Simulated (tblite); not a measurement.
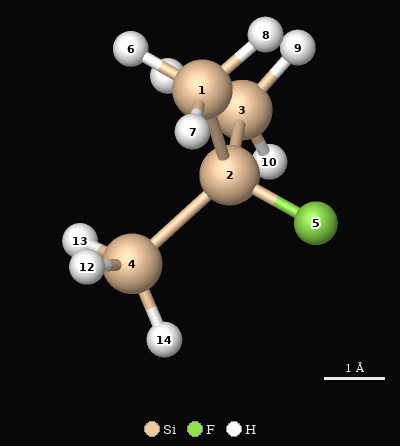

Fig. 1: The input geometry (ball-and-stick view, seen at an oblique angle; atoms are numbered from 1 in the order of the input).

## Geometry relaxation of Si4H9F (part 1 of 3)

- system: Si4H9F
- method: GFN2-xTB geometry optimisation, gas phase (tblite 0.8.0)

## Input file
```
{"job": {"kind": "relax", "xc": "GFN2-xTB", "basis": "xTB"}, "charge": 0, "multiplicity": 1}
Si     1.118112     1.958438    -0.153338
Si    -0.311542     0.413388    -0.908416
Si    -2.037359     0.236805     0.469647
Si     0.715569    -1.546976    -1.061839
F     -0.860767     0.873772    -2.443865
H      1.541412     1.565995     1.149229
H      2.218891     2.039960    -1.009956
H      0.447628     3.198325    -0.077501
H     -2.569258     1.532380     0.677065
H     -3.024162    -0.607211    -0.082516
H     -1.614466    -0.281652     1.729699
H      2.135380    -1.361224    -1.105317
H      0.398288    -2.335773     0.084079
H      0.313882    -2.200851    -2.237491
```

The first line tells a small driver script what to run in tblite; the rest is the geometry in Å.

Run on 1 CPU thread, shared host.

Launch command:
```bash
OMP_NUM_THREADS=1 python <driver script> task.json out
```

## What the program printed
```
step      E/eV     max force
  0    -441.88954    1.992
  1    -442.08481    0.942
  2    -442.23463    0.993
  3    -442.28331    0.661
  4    -442.34169    0.339
  5    -442.36618    0.366
  6    -442.40829    0.672
  7    -442.45035    0.770
  8    -442.49563    0.631
  9    -442.52889    0.424
 10    -442.54224    0.186
 11    -442.54647    0.141
 12    -442.54898    0.146
 13    -442.55194    0.187
 14    -442.55648    0.179
 15    -442.56008    0.190
 16    -442.56186    0.124
 17    -442.56249    0.069
 18    -442.56303    0.119
 19    -442.56421    0.184
 20    -442.56628    0.235
 21    -442.56940    0.240
 22    -442.57270    0.201
 23    -442.57554    0.174
 24    -442.57776    0.185
 25    -442.57956    0.198
 26    -442.58136    0.191
 27    -442.58325    0.172
 28    -442.58534    0.163
 29    -442.58759    0.147
 30    -442.58903    0.088
 31    -442.58944    0.032
 32    -442.58951    0.015
 33    -442.58954    0.018
 34    -442.58959    0.022
 35    -442.58965    0.020
 36    -442.58972    0.017
 37    -442.58976    0.014
 38    -442.58977    0.010
 39    -442.58979    0.012
 40    -442.58981    0.015
 41    -442.58984    0.015
 42    -442.58988    0.010
 43    -442.58989    0.006
```

## Trajectory as extended XYZ (Å, eV, eV/Å), 44 frames, from step=0 to step=43
```
14
Properties=species:S:1:pos:R:3:forces:R:3 step=0 energy=-441.88954
Si    1.1181    1.9584   -0.1533   -0.3160   0.0650   0.2040
Si   -0.3115    0.4134   -0.9084   -0.3630   0.7540  -1.8070
Si   -2.0374    0.2368    0.4696   -0.4760   0.0700   0.3060
Si    0.7156   -1.5470   -1.0618    0.5710  -0.3530   0.0150
F    -0.8608    0.8738   -2.4439    0.3200  -0.2750   0.9260
H     1.5414    1.5660    1.1492    0.3190  -0.1430   0.7690
H     2.2189    2.0400   -1.0100    1.3490   0.2630  -0.8220
H     0.4476    3.1983   -0.0775   -0.3430   1.1570   0.1550
H    -2.5693    1.5324    0.6771   -0.5980   0.9180   0.3140
H    -3.0242   -0.6072   -0.0825   -0.9620  -0.6970  -0.2740
H    -1.6145   -0.2817    1.7297    0.1760  -0.3010   0.7000
H     2.1354   -1.3612   -1.1053    0.7100  -0.0580  -0.0040
H     0.3983   -2.3358    0.0841   -0.1130  -0.5380   0.5840
H     0.3139   -2.2009   -2.2375   -0.2740  -0.8630  -1.0650
14
Properties=species:S:1:pos:R:3:forces:R:3 step=1 energy=-442.08481
Si    1.1136    1.9594   -0.1504    0.1230   0.2810  -0.0260
Si   -0.3167    0.4242   -0.9342   -0.2460   0.2410  -0.8760
Si   -2.0442    0.2378    0.4740   -0.4140   0.0540   0.1260
Si    0.7237   -1.5520   -1.0616    0.2470  -0.3550  -0.1870
F    -0.8562    0.8698   -2.4306    0.0960  -0.0790   0.2850
H     1.5460    1.5639    1.1602    0.2260  -0.0730   0.5130
H     2.2382    2.0437   -1.0217    0.7640   0.2280  -0.3620
H     0.4427    3.2148   -0.0753   -0.1640   0.8470   0.1400
H    -2.5778    1.5455    0.6815   -0.4950   0.6390   0.2770
H    -3.0379   -0.6172   -0.0864   -0.7050  -0.4660  -0.1170
H    -1.6120   -0.2860    1.7397    0.1010  -0.2090   0.4840
H     2.1455   -1.3620   -1.1054    0.6360  -0.0800  -0.0060
H     0.3967   -2.3435    0.0924   -0.0580  -0.3940   0.3810
H     0.3100   -2.2132   -2.2527   -0.1140  -0.6330  -0.6320
14
Properties=species:S:1:pos:R:3:forces:R:3 step=2 energy=-442.23463
Si    1.1169    1.9694   -0.1507    0.2730   0.3770  -0.0750
Si   -0.3264    0.4349   -0.9704    0.2320  -0.3500   0.7850
Si   -2.0601    0.2399    0.4794   -0.3470   0.0570   0.0200
Si    0.7341   -1.5655   -1.0681    0.0370  -0.3050  -0.2510
F    -0.8519    0.8662   -2.4178   -0.3270   0.2720  -0.8980
H     1.5549    1.5609    1.1805    0.0650   0.0680   0.0390
H     2.2690    2.0525   -1.0369    0.2410   0.2050   0.0480
H     0.4359    3.2480   -0.0699    0.1140   0.3540   0.1080
H    -2.5969    1.5706    0.6922   -0.3160   0.1580   0.2060
H    -3.0654   -0.6356   -0.0914   -0.3410  -0.1280   0.1100
H    -1.6079   -0.2942    1.7587   -0.0510  -0.0310   0.0680
H     2.1699   -1.3650   -1.1056    0.2980  -0.1430  -0.0100
H     0.3943   -2.3589    0.1075    0.0480  -0.1460   0.0080
H     0.3052   -2.2379   -2.2780    0.0750  -0.3880  -0.1600
14
Properties=species:S:1:pos:R:3:forces:R:3 step=3 energy=-442.28331
Si    1.1212    1.9777   -0.1514    0.2870   0.3770  -0.0740
Si   -0.3255    0.4333   -0.9694    0.1470  -0.2730   0.5840
Si   -2.0703    0.2415    0.4816   -0.3440   0.0500   0.0240
Si    0.7383   -1.5742   -1.0735    0.0370  -0.3030  -0.2460
F    -0.8556    0.8693   -2.4277   -0.2090   0.1750  -0.5740
H     1.5586    1.5611    1.1872    0.0210   0.1180  -0.1050
H     2.2827    2.0583   -1.0413    0.0940   0.1990   0.1580
H     0.4356    3.2635   -0.0666    0.1980   0.1990   0.0940
H    -2.6075    1.5807    0.6986   -0.2540  -0.0030   0.1780
H    -3.0791   -0.6432   -0.0913   -0.2220  -0.0160   0.1800
H    -1.6075   -0.2971    1.7655   -0.1100   0.0300  -0.0680
H     2.1816   -1.3681   -1.1058    0.1410  -0.1720  -0.0120
H     0.3943   -2.3658    0.1122    0.0850  -0.0720  -0.1140
H     0.3047   -2.2516   -2.2886    0.1290  -0.3100  -0.0230
14
Properties=species:S:1:pos:R:3:forces:R:3 step=4 energy=-442.34169
Si    1.1338    1.9993   -0.1537    0.1660   0.2260  -0.0740
Si   -0.3231    0.4278   -0.9626    0.0060  -0.0750   0.1520
Si   -2.0948    0.2450    0.4864   -0.2200   0.0400  -0.0060
Si    0.7471   -1.5952   -1.0872    0.0280  -0.1750  -0.1690
F    -0.8632    0.8756   -2.4480    0.0290  -0.0250   0.0790
H     1.5648    1.5644    1.1948   -0.0250   0.1910  -0.2790
H     2.3069    2.0723   -1.0448   -0.0540   0.2000   0.2590
H     0.4399    3.2922   -0.0593    0.2980   0.0160   0.0690
H    -2.6301    1.5958    0.7127   -0.1790  -0.2050   0.1340
H    -3.1056   -0.6552   -0.0866   -0.0850   0.1240   0.2570
H    -1.6098   -0.3008    1.7739   -0.1960   0.1090  -0.2390
H     2.2019   -1.3774   -1.1065   -0.0920  -0.2150  -0.0260
H     0.3966   -2.3781    0.1163    0.1320   0.0120  -0.2730
H     0.3071   -2.2804   -2.3057    0.1910  -0.2230   0.1180
14
Properties=species:S:1:pos:R:3:forces:R:3 step=5 energy=-442.36618
Si    1.1419    2.0127   -0.1560    0.0380   0.0890  -0.0760
Si   -0.3218    0.4243   -0.9571   -0.0300   0.0140  -0.0130
Si   -2.1097    0.2474    0.4885   -0.1030   0.0370  -0.0470
Si    0.7517   -1.6076   -1.0963    0.0100  -0.0480  -0.1060
F    -0.8661    0.8780   -2.4557    0.1200  -0.1030   0.3300
H     1.5673    1.5693    1.1935   -0.0240   0.2050  -0.2950
H     2.3176    2.0824   -1.0422   -0.0530   0.2030   0.2450
H     0.4471    3.3060   -0.0547    0.3070  -0.0100   0.0560
H    -2.6437    1.5993    0.7216   -0.1650  -0.2370   0.1170
H    -3.1196   -0.6587   -0.0801   -0.0680   0.1470   0.2580
H    -1.6143   -0.3006    1.7737   -0.2130   0.1210  -0.2570
H     2.2096   -1.3855   -1.1073   -0.1520  -0.2250  -0.0380
H     0.3999   -2.3837    0.1134    0.1370   0.0150  -0.2960
H     0.3115   -2.2978   -2.3119    0.1950  -0.2080   0.1230
14
Properties=species:S:1:pos:R:3:forces:R:3 step=6 energy=-442.40829
Si    1.1558    2.0369   -0.1618   -0.1980  -0.1510  -0.0750
Si   -0.3194    0.4180   -0.9458   -0.0570   0.1240  -0.2040
Si   -2.1367    0.2524    0.4904    0.1140   0.0330  -0.1300
Si    0.7595   -1.6290   -1.1140   -0.0320   0.1820   0.0000
F    -0.8686    0.8800   -2.4623    0.2190  -0.1900   0.6060
H     1.5711    1.5828    1.1841    0.0020   0.1930  -0.2330
H     2.3348    2.1046   -1.0320    0.0140   0.2040   0.1570
H     0.4669    3.3294   -0.0456    0.2760   0.0080   0.0300
H    -2.6712    1.5996    0.7396   -0.1620  -0.2170   0.0880
H    -3.1452   -0.6612   -0.0626   -0.0840   0.1400   0.2170
H    -1.6273   -0.2973    1.7672   -0.2050   0.1040  -0.2070
H     2.2192   -1.4049   -1.1097   -0.1830  -0.2180  -0.0640
H     0.4090   -2.3931    0.1014    0.1180  -0.0170  -0.2630
H     0.3238   -2.3328   -2.3196    0.1770  -0.1950   0.0790
14
Properties=species:S:1:pos:R:3:forces:R:3 step=7 energy=-442.45035
Si    1.1664    2.0592   -0.1698   -0.3770  -0.3290  -0.0840
Si   -0.3170    0.4126   -0.9344   -0.0560   0.1760  -0.2880
Si   -2.1624    0.2583    0.4891    0.2820   0.0300  -0.2070
Si    0.7664   -1.6472   -1.1328   -0.0810   0.3570   0.0670
F    -0.8677    0.8788   -2.4591    0.2500  -0.2200   0.6940
H     1.5749    1.6013    1.1686    0.0420   0.1430  -0.0940
H     2.3521    2.1324   -1.0170    0.0970   0.1930   0.0400
H     0.4942    3.3534   -0.0354    0.2050   0.0620   0.0010
H    -2.7033    1.5944    0.7604   -0.1640  -0.1460   0.0550
H    -3.1734   -0.6601   -0.0391   -0.1190   0.1060   0.1440
H    -1.6456   -0.2914    1.7553   -0.1540   0.0570  -0.0900
H     2.2248   -1.4301   -1.1137   -0.1470  -0.1840  -0.0910
H     0.4212   -2.4029    0.0824    0.0750  -0.0730  -0.1690
H     0.3409   -2.3734   -2.3250    0.1460  -0.1720   0.0230
14
Properties=species:S:1:pos:R:3:forces:R:3 step=8 energy=-442.49563
Si    1.1715    2.0782   -0.1811   -0.4350  -0.3960  -0.1170
Si   -0.3147    0.4085   -0.9239   -0.0200   0.1600  -0.2380
Si   -2.1854    0.2657    0.4828    0.3520   0.0280  -0.2540
Si    0.7716   -1.6604   -1.1533   -0.1350   0.4220   0.0740
F    -0.8622    0.8736   -2.4434    0.2050  -0.1830   0.5680
H     1.5798    1.6255    1.1481    0.0820   0.0570   0.0940
H     2.3721    2.1679   -0.9979    0.1320   0.1620  -0.0630
H     0.5301    3.3807   -0.0239    0.1110   0.1100  -0.0340
H    -2.7428    1.5843    0.7849   -0.1540  -0.0580   0.0100
H    -3.2069   -0.6557   -0.0089   -0.1390   0.0680   0.0500
H    -1.6698   -0.2831    1.7391   -0.0640  -0.0130   0.0700
H     2.2275   -1.4626   -1.1202   -0.0600  -0.1200  -0.1180
H     0.4368   -2.4151    0.0566    0.0110  -0.1320  -0.0350
H     0.3640   -2.4222   -2.3293    0.1130  -0.1070  -0.0070
14
Properties=species:S:1:pos:R:3:forces:R:3 step=9 energy=-442.52889
Si    1.1670    2.0843   -0.1925   -0.2910  -0.2870  -0.1110
Si   -0.3132    0.4080   -0.9191    0.0530   0.0610  -0.0160
Si   -2.1948    0.2717    0.4724    0.2640   0.0160  -0.2010
Si    0.7718   -1.6613   -1.1673   -0.1490   0.3090   0.0450
F    -0.8539    0.8661   -2.4201    0.0800  -0.0750   0.2180
H     1.5845    1.6452    1.1332    0.0880  -0.0120   0.1950
H     2.3871    2.1975   -0.9833    0.0620   0.1150  -0.0890
H     0.5601    3.4011   -0.0163    0.0440   0.0940  -0.0690
H    -2.7744    1.5735    0.8028   -0.1190  -0.0120  -0.0390
H    -3.2330   -0.6494    0.0154   -0.1120   0.0610  -0.0200
H    -1.6897   -0.2766    1.7269    0.0130  -0.0580   0.1630
H     2.2268   -1.4895   -1.1276    0.0170  -0.0510  -0.1320
H     0.4490   -2.4259    0.0352   -0.0410  -0.1440   0.0500
H     0.3843   -2.4592   -2.3303    0.0880  -0.0150   0.0060
14
Properties=species:S:1:pos:R:3:forces:R:3 step=10 energy=-442.54224
Si    1.1582    2.0777   -0.1984   -0.0730  -0.1070  -0.0290
Si   -0.3119    0.4095   -0.9182    0.0920  -0.0340   0.1580
Si   -2.1892    0.2735    0.4641    0.1140  -0.0080  -0.0660
Si    0.7674   -1.6524   -1.1693   -0.0940   0.1200   0.0370
F    -0.8485    0.8612   -2.4053   -0.0220   0.0140  -0.0700
H     1.5869    1.6512    1.1308    0.0580  -0.0230   0.1530
H     2.3895    2.2079   -0.9793   -0.0240   0.0780  -0.0660
H     0.5707    3.4055   -0.0163    0.0230   0.0440  -0.0850
H    -2.7842    1.5672    0.8060   -0.0850  -0.0110  -0.0640
H    -3.2400   -0.6441    0.0227   -0.0700   0.0690  -0.0430
H    -1.6959   -0.2750    1.7248    0.0300  -0.0530   0.1380
H     2.2238   -1.4984   -1.1327    0.0330  -0.0150  -0.1280
H     0.4520   -2.4306    0.0283   -0.0520  -0.1090   0.0450
H     0.3928   -2.4677   -2.3277    0.0700   0.0360   0.0200
14
Properties=species:S:1:pos:R:3:forces:R:3 step=11 energy=-442.54647
Si    1.1533    2.0707   -0.1991    0.0490   0.0040   0.0410
Si   -0.3103    0.4101   -0.9168    0.0580  -0.0420   0.1220
Si   -2.1818    0.2728    0.4611    0.0180  -0.0240   0.0320
Si    0.7635   -1.6452   -1.1662   -0.0310  -0.0020   0.0400
F    -0.8474    0.8602   -2.4026   -0.0290   0.0220  -0.0920
H     1.5876    1.6498    1.1342    0.0330  -0.0090   0.0880
H     2.3860    2.2075   -0.9810   -0.0560   0.0620  -0.0450
H     0.5702    3.4027   -0.0194    0.0240   0.0140  -0.0830
H    -2.7829    1.5652    0.8023   -0.0670  -0.0210  -0.0670
H    -3.2380   -0.6411    0.0206   -0.0460   0.0730  -0.0410
H    -1.6945   -0.2760    1.7276    0.0170  -0.0320   0.0860
H     2.2219   -1.4972   -1.1356    0.0150  -0.0090  -0.1160
H     0.4502   -2.4317    0.0294   -0.0440  -0.0780   0.0160
H     0.3938   -2.4626   -2.3251    0.0580   0.0420   0.0200
14
Properties=species:S:1:pos:R:3:forces:R:3 step=12 energy=-442.54898
Si    1.1517    2.0670   -0.1982    0.1040   0.0610   0.0830
Si   -0.3086    0.4098   -0.9144    0.0090  -0.0160   0.0310
Si   -2.1774    0.2719    0.4606   -0.0390  -0.0310   0.0890
Si    0.7611   -1.6415   -1.1633    0.0210  -0.0740   0.0430
F    -0.8474    0.8601   -2.4031   -0.0040   0.0030  -0.0250
H     1.5886    1.6484    1.1382    0.0180   0.0060   0.0380
H     2.3830    2.2078   -0.9833   -0.0640   0.0520  -0.0320
H     0.5695    3.4012   -0.0228    0.0270  -0.0060  -0.0770
H    -2.7827    1.5642    0.7986   -0.0520  -0.0330  -0.0650
H    -3.2373   -0.6383    0.0180   -0.0270   0.0740  -0.0330
H    -1.6929   -0.2773    1.7311    0.0010  -0.0140   0.0410
H     2.2212   -1.4960   -1.1392   -0.0080  -0.0080  -0.1030
H     0.4480   -2.4336    0.0309   -0.0330  -0.0550  -0.0080
H     0.3949   -2.4583   -2.3235    0.0480   0.0390   0.0160
14
Properties=species:S:1:pos:R:3:forces:R:3 step=13 energy=-442.55194
Si    1.1525    2.0657   -0.1962    0.1230   0.0910   0.1080
Si   -0.3065    0.4091   -0.9109   -0.0380   0.0210  -0.0560
Si   -2.1753    0.2707    0.4616   -0.0770  -0.0320   0.1240
Si    0.7594   -1.6403   -1.1608    0.0650  -0.1220   0.0430
F    -0.8473    0.8599   -2.4035    0.0280  -0.0220   0.0600
H     1.5906    1.6484    1.1428    0.0080   0.0220  -0.0040
H     2.3805    2.2117   -0.9859   -0.0600   0.0390  -0.0230
H     0.5713    3.4021   -0.0274    0.0260  -0.0220  -0.0660
H    -2.7867    1.5625    0.7951   -0.0320  -0.0430  -0.0600
H    -3.2400   -0.6340    0.0162   -0.0060   0.0700  -0.0250
H    -1.6925   -0.2789    1.7354   -0.0170   0.0030   0.0010
H     2.2213   -1.4970   -1.1458   -0.0300  -0.0060  -0.0840
H     0.4459   -2.4381    0.0314   -0.0210  -0.0340  -0.0260
H     0.3984   -2.4564   -2.3225    0.0310   0.0350   0.0080
14
Properties=species:S:1:pos:R:3:forces:R:3 step=14 energy=-442.55648
Si    1.1568    2.0672   -0.1919    0.1030   0.0920   0.1070
Si   -0.3033    0.4079   -0.9051   -0.0780   0.0620  -0.1210
Si   -2.1758    0.2688    0.4652   -0.0990  -0.0240   0.1310
Si    0.7585   -1.6422   -1.1578    0.1010  -0.1430   0.0340
F    -0.8463    0.8589   -2.4022    0.0630  -0.0470   0.1540
H     1.5950    1.6507    1.1496    0.0020   0.0410  -0.0450
H     2.3778    2.2225   -0.9895   -0.0380   0.0150  -0.0160
H     0.5779    3.4066   -0.0353    0.0140  -0.0350  -0.0430
H    -2.7982    1.5587    0.7902    0.0000  -0.0470  -0.0470
H    -3.2485   -0.6253    0.0150    0.0230   0.0520  -0.0170
H    -1.6941   -0.2811    1.7423   -0.0400   0.0200  -0.0410
H     2.2219   -1.5017   -1.1594   -0.0470  -0.0010  -0.0490
H     0.4430   -2.4480    0.0299   -0.0030  -0.0100  -0.0390
H     0.4070   -2.4575   -2.3215    0.0000   0.0260  -0.0100
```

The GFN2-xTB geometry optimisation behind this (14 atoms in its input) took 0.95 s (wall time) on one thread of Arm Neoverse V2. The machine was shared with other jobs.
